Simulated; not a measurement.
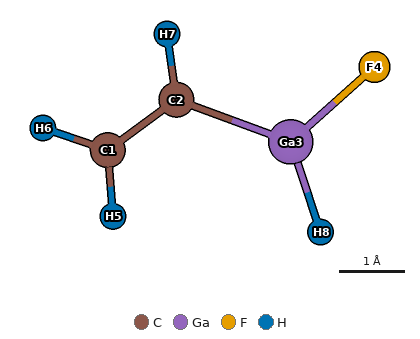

Figure 1. The structure as given in the input (ball-and-stick view, seen at a tilt; atoms are numbered from 1 in the order of the input). Sticks mark near contacts. Bond lengths as drawn: C–C 1.33 Å, C–Ga 1.94 Å, C–H 1.09 Å, F–Ga 1.76 Å and Ga–H 1.56 Å.

**Geometry relaxation, with input and output: C₂H₄FGa (charge −1)**

- system: C₂H₄FGa, charge −1, multiplicity 2
- method: PBE0/def2-SVP, UKS

The geometry comes from this level: PBE0-D4/def2-TZVP. Figures and captions count atoms from 1; the log counts them from 0 in places.

## Output
```
The last accepted step is kept in runs//last_step.txt (removed where the run ends without a failure and the disk answers)
Functional definition: PBE0
  name "PBE0"
  parameter a = 0.25
  parameter kappa = 0.804
  parameter beta = 0.06672455060314922
  exchange = (1 - a)*pbe_x(kappa = kappa, mu = beta*pi^2/3) + a*exact_x
  correlation = pbe_c(beta = beta)
1030 factors; integrals over basis functions are off by at most 3.5e-4 eV
mean field evaluation 1: about -57205.7887 eV, gradient 3.2e1 eV
mean field evaluation 2: about -57189.2807 eV, gradient 6.0e1 eV
mean field evaluation 4: about -57211.3627 eV, gradient 4.4e0 eV
mean field evaluation 8: about -57211.4922 eV, gradient 3.6e-1 eV
mean field evaluation 16: about -57211.4932 eV, gradient 2.5e-4 eV
mean field -57211.49317393 eV, -2102.4835947990 hartree, gradient 3.3e-5 eV, S^2 0.763332; 0 other end points of the search recorded, 0 dependent functions left out
the calculation of the forces begins
reference -57211.49320361 eV, -2102.4835958896 hartree; 29, 28 occupied and 65, 66 virtual orbitals, 1030 factors
relax step   1: F+E_penalty+E_count = -57211.49317393 eV  Δ(F+E_penalty+E_count) = +0.000e0 eV  max|allowed force component| = 1.815e0 eV/Å  Δτ_max = 0.0000 Å  (34 SCF iters, accepted)
these checks for a lower state are left out or cut short: starts, cluster_reference, orbital_swaps, neighbouring_geometries, increment
1030 factors; integrals over basis functions are off by at most 4.1e-4 eV
mean field -57211.61454611 eV, -2102.4880551443 hartree, gradient 1.3e-5 eV, S^2 0.765164; 0 other end points of the search recorded, 0 dependent functions left out
[... from here on the field's lines of each further geometry are left out, up to the last ...]
relax step   2: F+E_penalty+E_count = -57211.61454611 eV  Δ(F+E_penalty+E_count) = -1.214e-1 eV  max|allowed force component| = 8.272e-1 eV/Å  Δτ_max = 0.1018 Å  (35 SCF iters, accepted)
relax step   3: F+E_penalty+E_count = -57211.64249021 eV  Δ(F+E_penalty+E_count) = -2.794e-2 eV  max|allowed force component| = 1.615e-1 eV/Å  Δτ_max = 0.0954 Å  (37 SCF iters, accepted)
relax step   4: F+E_penalty+E_count = -57211.64735559 eV  Δ(F+E_penalty+E_count) = -4.865e-3 eV  max|allowed force component| = 8.891e-2 eV/Å  Δτ_max = 0.0600 Å  (37 SCF iters, accepted)
relax step   5: F+E_penalty+E_count = -57211.65315721 eV  Δ(F+E_penalty+E_count) = -5.802e-3 eV  max|allowed force component| = 1.940e-1 eV/Å  Δτ_max = 0.0350 Å  (36 SCF iters, accepted)
relax step   6: F+E_penalty+E_count = -57211.71368564 eV  Δ(F+E_penalty+E_count) = -6.053e-2 eV  max|allowed force component| = 5.625e-1 eV/Å  Δτ_max = 0.1306 Å  (37 SCF iters, accepted)
relax step   7: F+E_penalty+E_count = -57211.83582520 eV  Δ(F+E_penalty+E_count) = -1.221e-1 eV  max|allowed force component| = 9.483e-1 eV/Å  Δτ_max = 0.1943 Å  (42 SCF iters, accepted)
relax step   8: F+E_penalty+E_count = -57211.84380563 eV  Δ(F+E_penalty+E_count) = -7.980e-3 eV  max|allowed force component| = 9.629e-1 eV/Å  Δτ_max = 0.1907 Å  (43 SCF iters, accepted)
relax step   9: F+E_penalty+E_count = -57211.89795148 eV  Δ(F+E_penalty+E_count) = -5.415e-2 eV  max|allowed force component| = 2.064e-1 eV/Å  Δτ_max = 0.1192 Å  (38 SCF iters, accepted)
relax step  10: F+E_penalty+E_count = -57211.90289349 eV  Δ(F+E_penalty+E_count) = -4.942e-3 eV  max|allowed force component| = 1.467e-1 eV/Å  Δτ_max = 0.0511 Å  (36 SCF iters, accepted)
relax step  11: F+E_penalty+E_count = -57211.90570927 eV  Δ(F+E_penalty+E_count) = -2.816e-3 eV  max|allowed force component| = 3.865e-2 eV/Å  Δτ_max = 0.0204 Å  (38 SCF iters, accepted)
relax step  12: F+E_penalty+E_count = -57211.90604687 eV  Δ(F+E_penalty+E_count) = -3.376e-4 eV  max|allowed force component| = 1.602e-2 eV/Å  Δτ_max = 0.0116 Å  (31 SCF iters, accepted)
relax step  13: F+E_penalty+E_count = -57211.90611600 eV  Δ(F+E_penalty+E_count) = -6.914e-5 eV  max|allowed force component| = 7.327e-3 eV/Å  Δτ_max = 0.0041 Å  (30 SCF iters, accepted)
relax step  14: F+E_penalty+E_count = -57211.90623305 eV  Δ(F+E_penalty+E_count) = -1.170e-4 eV  max|allowed force component| = 8.746e-3 eV/Å  Δτ_max = 0.0136 Å  (32 SCF iters, accepted)
relax step  15: F+E_penalty+E_count = -57211.90633300 eV  Δ(F+E_penalty+E_count) = -9.995e-5 eV  max|allowed force component| = 1.285e-2 eV/Å  Δτ_max = 0.0195 Å  (36 SCF iters, accepted)
relax step  16: F+E_penalty+E_count = -57211.90638877 eV  Δ(F+E_penalty+E_count) = -5.577e-5 eV  max|allowed force component| = 1.254e-2 eV/Å  Δτ_max = 0.0170 Å  (37 SCF iters, accepted)
the calculation of the forces begins
reference -57211.90642974 eV, -2102.4987816698 hartree; 29, 28 occupied and 65, 66 virtual orbitals, 1030 factors
relax step  17: F+E_penalty+E_count = -57211.90640178 eV  Δ(F+E_penalty+E_count) = -1.302e-5 eV  max|allowed force component| = 7.150e-3 eV/Å  Δτ_max = 0.0031 Å  (27 SCF iters, accepted)
```

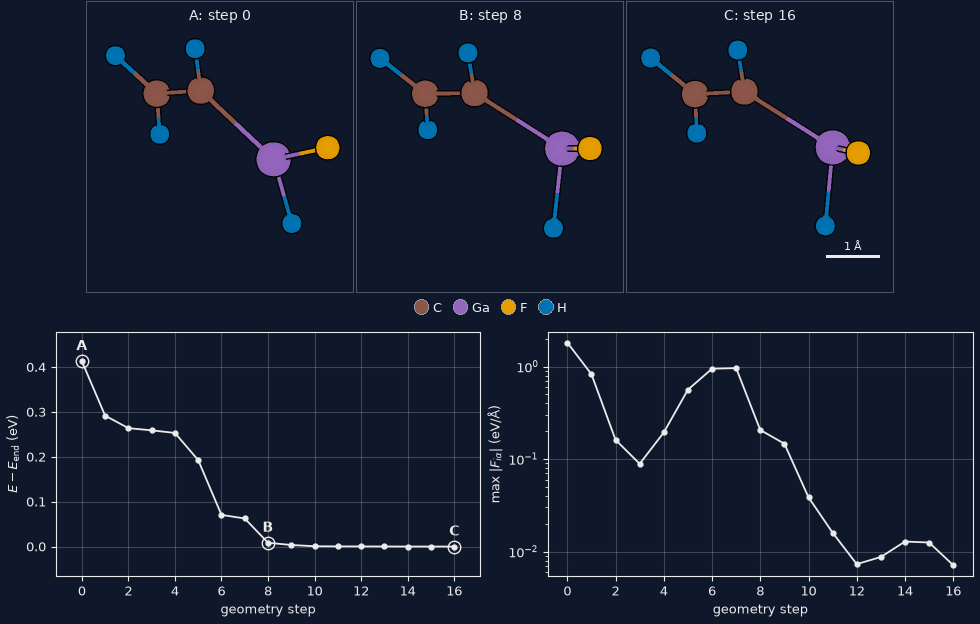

Figure 2. Frames of the relaxation (ball-and-stick view, seen at a tilt) above the curves, on which the letters mark them (the first geometry is step 0 here and step 1 in the log).

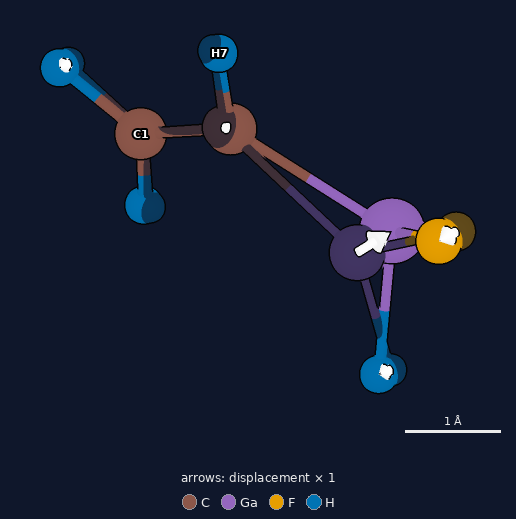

Figure 3. Start (faint) and end (solid) with the displacements as white arrows, at true length (ball-and-stick view, seen at a tilt). The two geometries are laid on each other by the best rigid fit. The atom that moves furthest after the best rigid fit is Ga3 (0.48 Å). By element the largest moves are Ga 0.48 Å, F 0.26 Å, H 0.16 Å, C 0.10 Å. Distances before and after: C2–Ga3 1.936 → 2.010 Å, Ga3–H8 1.557 → 1.627 Å, Ga3–F4 1.763 → 1.829 Å, C1–C2 1.332 → 1.346 Å. Among the angles that change: C2–Ga3–H8 129.9° → 114.0°, C2–Ga3–F4 115.4° → 107.5°, C1–C2–Ga3 120.9° → 127.3°. Over 16 geometry steps the energy falls by 0.413 eV. The largest force component goes from 1.8 to 0.0072 eV/Å. (Atoms are counted from 1 in the order of the input.)

```
1030 factors; integrals over basis functions are off by at most 4.1e-4 eV
mean field -57211.90640178 eV, -2102.4987806425 hartree, gradient 8.6e-5 eV, S^2 0.754634; 1 other end points of the search recorded, 0 dependent functions left out
the calculation of the forces begins
reference -57211.90642974 eV, -2102.4987816698 hartree; 29, 28 occupied and 65, 66 virtual orbitals, 1030 factors
Total energy: -57211.90642974 eV, -2102.4987816698 hartree
Atom 0 at    -0.844733     1.192829     0.095149 Å, force    -0.003748    -0.006373     0.000346 eV/Å
Atom 1 at     0.292209     0.508184    -0.131504 Å, force     0.000416     0.007150     0.000688 eV/Å
Atom 2 at     0.477443    -1.463252    -0.474326 Å, force     0.003354    -0.002290     0.002651 eV/Å
Atom 3 at     2.165777    -1.952399     0.030698 Å, force    -0.002157     0.001056    -0.001764 eV/Å
Atom 4 at    -1.809396     0.679019     0.218415 Å, force     0.002104     0.001093    -0.000702 eV/Å
Atom 5 at    -0.891230     2.291674     0.167172 Å, force     0.003506     0.000571    -0.000404 eV/Å
Atom 6 at     1.201579     1.124412    -0.245717 Å, force    -0.002376    -0.001362    -0.000160 eV/Å
Atom 7 at    -0.591750    -2.380667     0.340213 Å, force    -0.001099     0.000155    -0.000655 eV/Å
Dipole moment:    -0.134984     0.363941    -0.005002 e Å
```

## Trajectory as extended XYZ (Å, eV, eV/Å), 17 frames, from step=1 to step=17
```
8
Properties=species:S:1:pos:R:3:forces:R:3 step=1 energy=-57211.49317
C    -0.8371    1.1754    0.0609   -1.3518   1.2182   0.1262
C     0.3426    0.5695   -0.0650    1.0238  -1.8152  -0.0629
Ga    0.4817   -1.3602   -0.0076   -0.5295   0.9099   0.0399
F     2.1105   -2.0061   -0.1996    1.1623  -0.5962  -0.1303
H    -1.7621    0.6205    0.2001   -0.3219  -0.1606   0.0466
H    -0.9411    2.2578    0.0316   -0.1277   0.4686  -0.0005
H     1.2323    1.1796   -0.2023    0.3509   0.2227  -0.0544
H    -0.6269   -2.4367    0.1820   -0.2060  -0.2475   0.0354
8
Properties=species:S:1:pos:R:3:forces:R:3 step=2 energy=-57211.61455
C    -0.8701    1.2187    0.0641   -0.3287   0.4183   0.0229
C     0.3078    0.5435   -0.0629    0.2227  -0.8272   0.0103
Ga    0.5211   -1.3780   -0.0134   -0.4495   0.6127   0.0326
F     2.1672   -2.0533   -0.1997    0.5016  -0.2136  -0.0573
H    -1.8254    0.7000    0.2062   -0.0349  -0.0335   0.0081
H    -0.9348    2.3145    0.0323    0.0184   0.0563  -0.0067
H     1.2193    1.1369   -0.2028    0.0931   0.1309  -0.0178
H    -0.5851   -2.4824    0.1764   -0.0226  -0.1439   0.0079
8
Properties=species:S:1:pos:R:3:forces:R:3 step=3 energy=-57211.64249
C    -0.8840    1.2508    0.0645    0.0326   0.0094   0.0060
C     0.2759    0.5144   -0.0541   -0.0817  -0.0768   0.0056
Ga    0.5113   -1.3891   -0.0119   -0.1615   0.1091   0.0105
F     2.1967   -2.0284   -0.2038    0.0342   0.0024  -0.0011
H    -1.8633    0.7722    0.2136    0.0792   0.0409  -0.0166
H    -0.8991    2.3518    0.0204    0.0408  -0.1080  -0.0004
H     1.2028    1.0945   -0.1989   -0.0354  -0.0018   0.0053
H    -0.5402   -2.5664    0.1704    0.0917   0.0248  -0.0093
8
Properties=species:S:1:pos:R:3:forces:R:3 step=4 energy=-57211.64736
C    -0.8860    1.2631    0.0675    0.0429  -0.0369  -0.0343
C     0.2570    0.5015   -0.0586   -0.0868   0.0889   0.0629
Ga    0.4918   -1.3921   -0.0184   -0.0001  -0.0771  -0.0377
F     2.1947   -2.0011   -0.2009   -0.0209   0.0354   0.0076
H    -1.8766    0.8078    0.2056    0.0438   0.0289   0.0062
H    -0.8710    2.3625    0.0265    0.0177  -0.0579  -0.0049
H     1.1920    1.0703   -0.1973   -0.0204  -0.0214  -0.0043
H    -0.5019   -2.6122    0.1757    0.0238   0.0401   0.0046
8
Properties=species:S:1:pos:R:3:forces:R:3 step=5 energy=-57211.65316
C    -0.8873    1.2670    0.0649    0.0654  -0.0519  -0.0060
C     0.2466    0.4934   -0.0559   -0.0712   0.1284   0.1329
Ga    0.4806   -1.3986   -0.0510    0.0309  -0.1209  -0.1940
F     2.1986   -1.9798   -0.1936   -0.0354   0.0322   0.0506
H    -1.8828    0.8260    0.2051    0.0094   0.0105   0.0035
H    -0.8548    2.3648    0.0287   -0.0007  -0.0114  -0.0249
H     1.1865    1.0543   -0.1898   -0.0049  -0.0093  -0.0207
H    -0.4875   -2.6275    0.1917    0.0064   0.0223   0.0586
8
Properties=species:S:1:pos:R:3:forces:R:3 step=6 energy=-57211.71369
C    -0.8866    1.2701    0.0735    0.3508  -0.2525  -0.0874
C     0.2377    0.4849   -0.0587   -0.3369   0.5625   0.4305
Ga    0.4570   -1.4070   -0.1792    0.1034  -0.5562  -0.5360
F     2.1981   -1.9624   -0.1671   -0.1062   0.1056   0.1256
H    -1.8909    0.8399    0.1829    0.0168   0.0041   0.0258
H    -0.8383    2.3675    0.0493   -0.0250   0.0063  -0.0421
H     1.1838    1.0421   -0.1655   -0.0105   0.0038  -0.0661
H    -0.4609   -2.6352    0.2649    0.0077   0.1265   0.1495
8
Properties=species:S:1:pos:R:3:forces:R:3 step=7 energy=-57211.83583
C    -0.8798    1.2642    0.0909    0.7241  -0.5149  -0.1474
C     0.2300    0.4699   -0.0357   -0.7282   0.9483   0.1632
Ga    0.4279   -1.4326   -0.3695    0.3601  -0.8656  -0.1357
F     2.1869   -1.9265   -0.1078   -0.2574   0.1912  -0.0372
H    -1.8925    0.8464    0.1700    0.0122  -0.0127   0.0445
H    -0.8184    2.3615    0.0649   -0.0483   0.0366   0.0411
H     1.1766    1.0238   -0.1580    0.0221   0.0460   0.0457
H    -0.4309   -2.6069    0.3454   -0.0848   0.1711   0.0258
8
Properties=species:S:1:pos:R:3:forces:R:3 step=8 energy=-57211.84381
C    -0.8600    1.2250    0.0773    0.1781  -0.0534  -0.0172
C     0.2519    0.4813   -0.0930   -0.0889   0.0831  -0.1782
Ga    0.4381   -1.4969   -0.5455    0.3271  -0.2298   0.9629
F     2.1941   -1.8988   -0.0539   -0.5435   0.1266  -0.2926
H    -1.8584    0.7689    0.1544    0.0059   0.0122  -0.0908
H    -0.8416    2.3293    0.1409   -0.0276  -0.1399   0.1180
H     1.1930    1.0639   -0.1301   -0.0510  -0.0735  -0.0657
H    -0.5173   -2.4730    0.4500    0.1999   0.2747  -0.4365
8
Properties=species:S:1:pos:R:3:forces:R:3 step=9 energy=-57211.89795
C    -0.8540    1.1962    0.0827    0.1847  -0.0107  -0.0373
C     0.2767    0.4868   -0.1163   -0.1280   0.2064  -0.0102
Ga    0.4651   -1.4708   -0.4549    0.0111  -0.1763  -0.0374
F     2.1989   -1.9166   -0.0462   -0.1685   0.0055   0.0158
H    -1.8397    0.7130    0.1365    0.0015  -0.0271   0.0752
H    -0.8640    2.2932    0.1963   -0.0310  -0.0289  -0.0617
H     1.2016    1.0845   -0.2015   -0.0019   0.0140   0.0850
H    -0.5848   -2.3864    0.4035    0.1321   0.0171  -0.0295
8
Properties=species:S:1:pos:R:3:forces:R:3 step=10 energy=-57211.90289
C    -0.8537    1.2059    0.0755    0.0511  -0.0048   0.0391
C     0.2782    0.5014   -0.1212   -0.0458   0.0078   0.1467
Ga    0.4579   -1.4653   -0.4577    0.0291  -0.0402  -0.0772
F     2.1720   -1.9388   -0.0335    0.0133   0.0080   0.0149
H    -1.8301    0.7107    0.1867    0.0159   0.0196  -0.0748
H    -0.8752    2.3053    0.1506   -0.0217  -0.0075   0.0210
H     1.2053    1.0982   -0.1791   -0.0115   0.0148  -0.1000
H    -0.5546   -2.4176    0.3788   -0.0304   0.0022   0.0301
8
Properties=species:S:1:pos:R:3:forces:R:3 step=11 energy=-57211.90571
C    -0.8504    1.2033    0.0880   -0.0279   0.0209  -0.0324
C     0.2809    0.5016   -0.1107    0.0153  -0.0387  -0.0238
Ga    0.4595   -1.4690   -0.4665    0.0169   0.0072   0.0084
F     2.1711   -1.9394   -0.0265    0.0072   0.0019  -0.0032
H    -1.8298    0.7079    0.1693    0.0282   0.0131   0.0220
H    -0.8763    2.3028    0.1621   -0.0152  -0.0062   0.0133
H     1.2031    1.1032   -0.1987   -0.0071  -0.0028   0.0158
H    -0.5582   -2.4106    0.3830   -0.0173   0.0045   0.0001
8
Properties=species:S:1:pos:R:3:forces:R:3 step=12 energy=-57211.90605
C    -0.8506    1.2014    0.0831    0.0038   0.0102   0.0160
C     0.2817    0.5005   -0.1156   -0.0013  -0.0047  -0.0133
Ga    0.4626   -1.4696   -0.4671    0.0010  -0.0018   0.0014
F     2.1740   -1.9383   -0.0239   -0.0040  -0.0012   0.0031
H    -1.8280    0.7044    0.1733    0.0144   0.0058  -0.0016
H    -0.8777    2.3003    0.1674   -0.0093  -0.0105  -0.0055
H     1.2037    1.1029   -0.1995   -0.0071   0.0006   0.0032
H    -0.5657   -2.4018    0.3825    0.0026   0.0017  -0.0032
8
Properties=species:S:1:pos:R:3:forces:R:3 step=13 energy=-57211.90612
C    -0.8500    1.2007    0.0845    0.0028   0.0073   0.0047
C     0.2825    0.5010   -0.1175   -0.0007  -0.0030  -0.0009
Ga    0.4635   -1.4692   -0.4676   -0.0008   0.0015  -0.0036
F     2.1732   -1.9393   -0.0202    0.0013  -0.0023   0.0041
H    -1.8263    0.7025    0.1764    0.0073   0.0019  -0.0003
H    -0.8792    2.2996    0.1669   -0.0048  -0.0062  -0.0009
H     1.2037    1.1044   -0.2020   -0.0043   0.0016  -0.0025
H    -0.5674   -2.3998    0.3797   -0.0007  -0.0009  -0.0006
8
Properties=species:S:1:pos:R:3:forces:R:3 step=14 energy=-57211.90623
C    -0.8482    1.1989    0.0878   -0.0017  -0.0008  -0.0056
C     0.2851    0.5028   -0.1218    0.0013   0.0013   0.0087
Ga    0.4668   -1.4680   -0.4694   -0.0022   0.0071  -0.0073
F     2.1710   -1.9424   -0.0072    0.0069  -0.0036   0.0043
H    -1.8213    0.6966    0.1870   -0.0068  -0.0057   0.0020
H    -0.8833    2.2975    0.1669    0.0055   0.0031   0.0022
H     1.2034    1.1094   -0.2128    0.0013   0.0016  -0.0065
H    -0.5735   -2.3949    0.3696   -0.0043  -0.0030   0.0021
8
Properties=species:S:1:pos:R:3:forces:R:3 step=15 energy=-57211.90633
C    -0.8460    1.1962    0.0917   -0.0078  -0.0105  -0.0070
C     0.2887    0.5054   -0.1269    0.0029   0.0090   0.0090
Ga    0.4718   -1.4660   -0.4719    0.0005   0.0058  -0.0037
F     2.1684   -1.9471    0.0116    0.0039  -0.0022   0.0017
H    -1.8148    0.6882    0.2025   -0.0108  -0.0077   0.0022
H    -0.8882    2.2948    0.1669    0.0128   0.0078   0.0020
H     1.2027    1.1166   -0.2288    0.0020  -0.0005  -0.0057
H    -0.5826   -2.3883    0.3551   -0.0036  -0.0017   0.0016
8
Properties=species:S:1:pos:R:3:forces:R:3 step=16 energy=-57211.90639
C    -0.8446    1.1935    0.0949   -0.0103  -0.0125  -0.0038
C     0.2918    0.5077   -0.1307    0.0032   0.0122   0.0044
Ga    0.4766   -1.4638   -0.4737    0.0044  -0.0005   0.0005
F     2.1664   -1.9516    0.0278   -0.0038   0.0007  -0.0011
H    -1.8098    0.6805    0.2163   -0.0013  -0.0017   0.0006
H    -0.8916    2.2923    0.1667    0.0103   0.0041   0.0008
H     1.2019    1.1232   -0.2433   -0.0020  -0.0024  -0.0018
H    -0.5908   -2.3820    0.3421   -0.0005   0.0001   0.0003
8
Properties=species:S:1:pos:R:3:forces:R:3 step=17 energy=-57211.90640
C    -0.8447    1.1928    0.0951   -0.0037  -0.0064   0.0003
C     0.2922    0.5082   -0.1315    0.0004   0.0072   0.0007
Ga    0.4774   -1.4633   -0.4743    0.0034  -0.0023   0.0027
F     2.1658   -1.9524    0.0307   -0.0022   0.0011  -0.0018
H    -1.8094    0.6790    0.2184    0.0021   0.0011  -0.0007
H    -0.8912    2.2917    0.1672    0.0035   0.0006  -0.0004
H     1.2016    1.1244   -0.2457   -0.0024  -0.0014  -0.0002
H    -0.5917   -2.3807    0.3402   -0.0011   0.0002  -0.0007
```

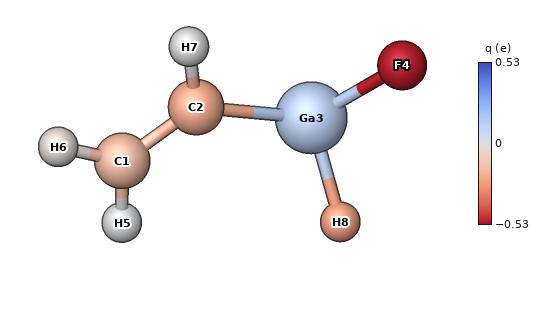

Figure 4. Mulliken charges, as the colour of each atom (ball-and-stick view, seen at a tilt; atoms are numbered from 1 in the order of the input). By element: C −0.20 to −0.14, Ga +0.10, F −0.50 and H −0.23 to +0.01 e.

This output came from the following input.

## Input
```yaml
crystal:
  periodic: [false, false, false]
  atoms:
    - {symbol: C, position_ang: [-0.837100, 1.175400, 0.060900]}
    - {symbol: C, position_ang: [0.342600, 0.569500, -0.065000]}
    - {symbol: Ga, position_ang: [0.481700, -1.360200, -0.007600]}
    - {symbol: F, position_ang: [2.110500, -2.006100, -0.199600]}
    - {symbol: H, position_ang: [-1.762100, 0.620500, 0.200100]}
    - {symbol: H, position_ang: [-0.941100, 2.257800, 0.031600]}
    - {symbol: H, position_ang: [1.232300, 1.179600, -0.202300]}
    - {symbol: H, position_ang: [-0.626900, -2.436700, 0.182000]}
basis:
  gaussian: {orbitals: def2-SVP}
total_charge: -1
hamiltonian: {xc: {name: PBE0}}
magnetization: {spin_polarized: true, initial_magnetization: 1}
relax: {}
```

Run as:
```bash
dft run job.yaml --threads 1 --pin off --max-ram 3480MiB --events-out events.jsonl --progress --plain --runs-dir runs
```

## Summary

| quantity | value |
| --- | --- |
| outcome | converged |
| total energy | −2102.498782 hartree |
| basis functions | 94 |
| largest force | 0.007 eV/Å |
| ⟨S²⟩ | 0.755 |
| SCF solution under orbital rotations | stable |
| hardware | 1 thread of Arm Neoverse V1, 24 GiB of memory available, shared host |
| wall time | 2.2 min |
| peak memory | 0.28 GiB |
